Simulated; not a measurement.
ZrN2H6OBrCl: several calculations on one system

Part 1: Relaxation

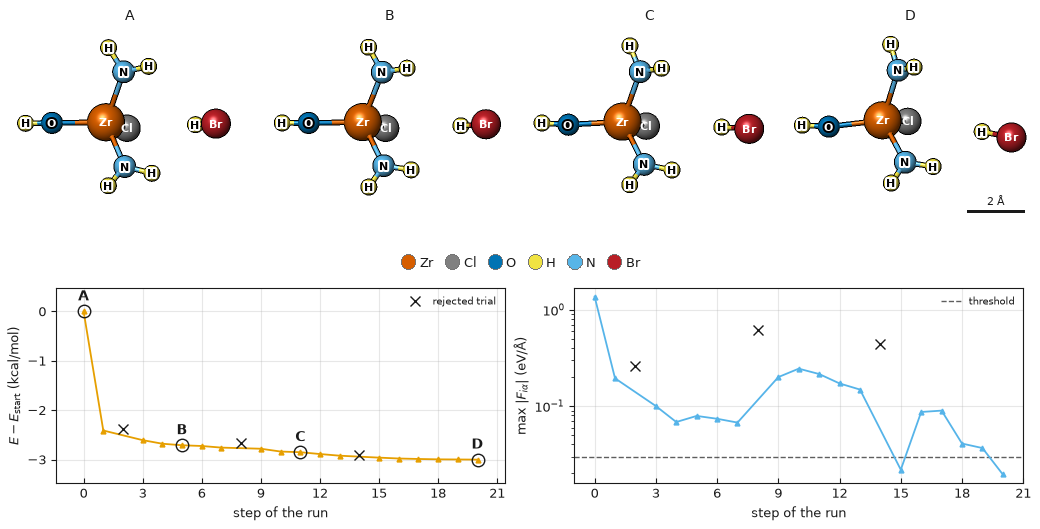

Frames of a relaxation of ZrN2H6OBrCl, marked on the history of the run. A ball-and-stick model, seen at a tilt.

The run was meant to prepare an end point of a later path (reaction) calculation, from a guessed geometry; whether the relaxed structure still is that end point isn't judged here.

All numbers below come from RHF/def2-SVP.

Input file:
```yaml
crystal:
  periodic: [false, false, false]
  atoms:
    - { symbol: Zr, position_ang: [0.045972, -0.118337, -0.080761] }
    - { symbol: Cl, position_ang: [0.219692, -0.111713, 2.41939] }
    - { symbol: O, position_ang: [1.81623, -0.214472, -0.796786] }
    - { symbol: H, position_ang: [2.724427, -0.25622, -1.045266] }
    - { symbol: "N", position_ang: [-0.798843, 1.626957, -0.704221] }
    - { symbol: H, position_ang: [-1.782263, 1.816606, -0.804926] }
    - { symbol: H, position_ang: [-0.291871, 2.458739, -0.958629] }
    - { symbol: "N", position_ang: [-0.987274, -1.745451, -0.728677] }
    - { symbol: H, position_ang: [-1.947943, -1.962172, -0.520221] }
    - { symbol: H, position_ang: [-0.618459, -2.481362, -1.309198] }
    - { symbol: Br, position_ang: [-3.494637, -0.002298, 1.559732] }
    - { symbol: H, position_ang: [-2.34473, 0.037623, 2.507863] }
basis:
  gaussian: { orbitals: def2-SVP }
hamiltonian:
  xc: hf
relax:
  f_tol: 0.03
  max_steps: 50
output:
  orbitals: {}
```

Launched with:
```bash
dft run input.yaml --threads 4 --pin off --max-ram 5120MiB --backend cpu --events-out ev --progress --plain --runs-dir out
```

What happens along the run?

Answer. Br11 moves most after the best rigid fit: 0.86 Å. Largest moves by element: Br 0.86 Å, H 0.72 Å, Cl 0.27 Å, N 0.23 Å, O 0.18 Å, Zr 0.14 Å. Near-neighbour distances that change, for instance: Br11–H12 1.491 → 1.413 Å, Zr1–Cl2 2.506 → 2.450 Å, Zr1–O3 1.912 → 1.920 Å. Bond angles that change, for instance: N5–Zr1–N8 112.2° → 107.4°, O3–Zr1–N5 108.2° → 112.3°, Zr1–O3–H4 173.3° → 170.1°. Among other motions, torsion angles change about Zr1–N5 by about 35°. The energy falls by 3.00 kcal/mol in 17 accepted moves (20 points after the start). Largest force component: 1.4 eV/Å at the start, 0.02 eV/Å at the end. The line search rejected the trial steps at points 2, 8, 14 of the run, counted from 0. The forces were under the threshold at step 15 (counted from 0), but the run went on from there. From step 0 to 5: Br11 moves most (0.39 Å), energy −2.71 kcal/mol. From step 5 to 11: H6 moves most (0.33 Å), energy −0.14 kcal/mol. From step 11 to 20: H and Br atoms move most (0.35 Å), energy −0.15 kcal/mol.

Limits of the set-up: the start holds two separate molecules, 2.6 Å apart at their closest, whose relative position is a soft coordinate and is computed without a dispersion correction; Hartree-Fock leaves out electron correlation.

Part 2: Relaxation

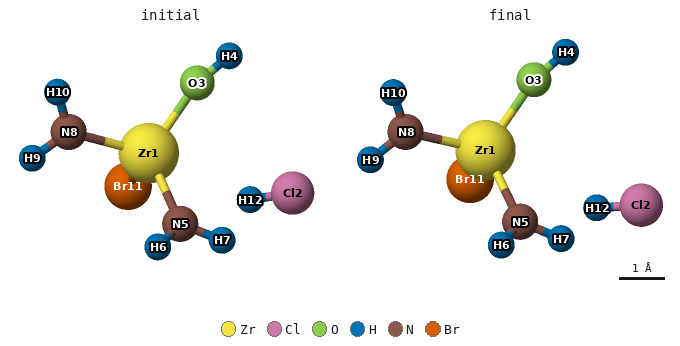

The structure of ZrN$_{2}$H$_{6}$OBrCl before (left) and after (right) a relaxation, at one scale.

A ball-and-stick model, seen at a tilt.

The run was meant to prepare an end point of a later path (reaction) calculation, from a guessed geometry; whether the relaxed structure still is that end point isn't judged here.

These are results of RHF/def2-SVP, not measurements. Set-up: no spin polarisation; force threshold 0.03 eV/Å; at most 50 steps.

Question: Describe what moved and what it gained.

Answer: The energy falls by 0.063 eV in 9 accepted moves (11 points after the start). Largest force component: 1 eV/Å at the start, 0.012 eV/Å at the end. The line search rejected the trial steps at points 4, 7 of the run, counted from 0. Cl2 moves most after the best rigid fit: 0.34 Å. Largest moves by element: Cl 0.34 Å, H 0.24 Å, Br 0.16 Å, O 0.10 Å, Zr 0.10 Å, N 0.09 Å. Among the contacts that change: Zr1–Br11 2.686 → 2.625 Å, Cl2–H12 1.324 → 1.276 Å, Zr1–N8 2.025 → 2.029 Å. Bond angles that change, for instance: N8–Zr1–Br11 106.8° → 109.9°, O3–Zr1–Br11 113.1° → 110.3°.

Limits of the set-up: the start holds two separate molecules, 2.8 Å apart at their closest, whose relative position is a soft coordinate and is computed without a dispersion correction; Hartree-Fock leaves out electron correlation.

Part 3: Path

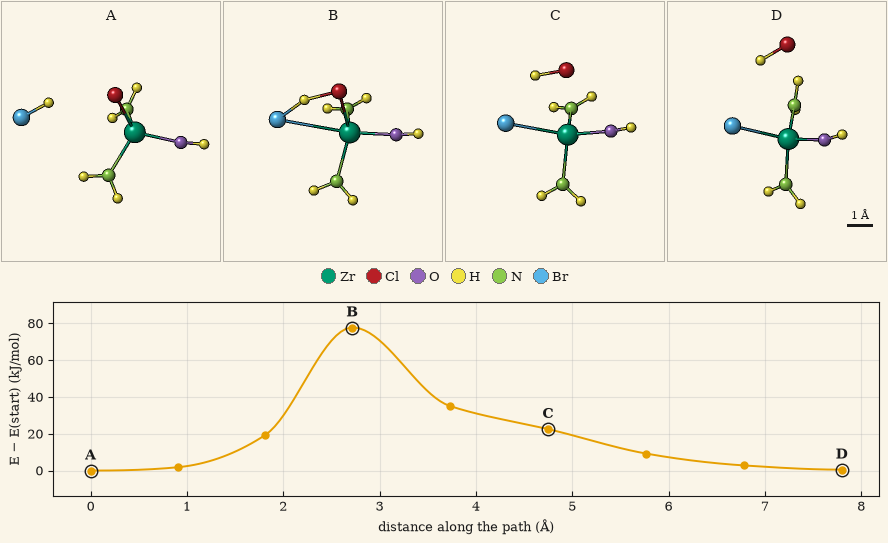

A nudged-elastic-band calculation for ZrN₂H₆OBrCl, made up at the start of ZrN$_{2}$H$_{5}$OCl and HBr. Images are numbered from 0 (start) to 8 (end). Frames A to D are images 0, 3, 5, 8. A ball-and-stick model, seen from a free direction.

Computed with RHF/def2-SVP. Set-up: 7 movable images; climbing image; force threshold 0.03 eV/Å; iteration limit 60; starting path through a guess of the saddle point.

> Describe the mechanism and the energy profile.

Forward barrier 77.8 kJ/mol, backward barrier 77.3 kJ/mol, with image 3 at the top; the reaction energy is +0.5 kJ/mol. Breaking: Br–H (1.41 → 2.90 Å), Cl–Zr (2.45 → 4.07 Å). Forming: Cl–H (2.73 → 1.28 Å), Br–Zr (4.66 → 2.63 Å). The band converged in 33 iterations. The largest component of the band force went from 18 to 0.026 eV/Å. The climbing image converged on the top of the path. Its vibrational analysis gives one imaginary mode (1013i cm⁻¹), as a transition state must have.

Limits of the set-up: the start holds two separate molecules, 2.7 Å apart at their closest, whose relative position is a soft coordinate and is computed without a dispersion correction; Hartree-Fock leaves out electron correlation.

Cost: 8 min on 4 threads of Arm Neoverse V2, on a shared host, peak memory 0.48 GiB.
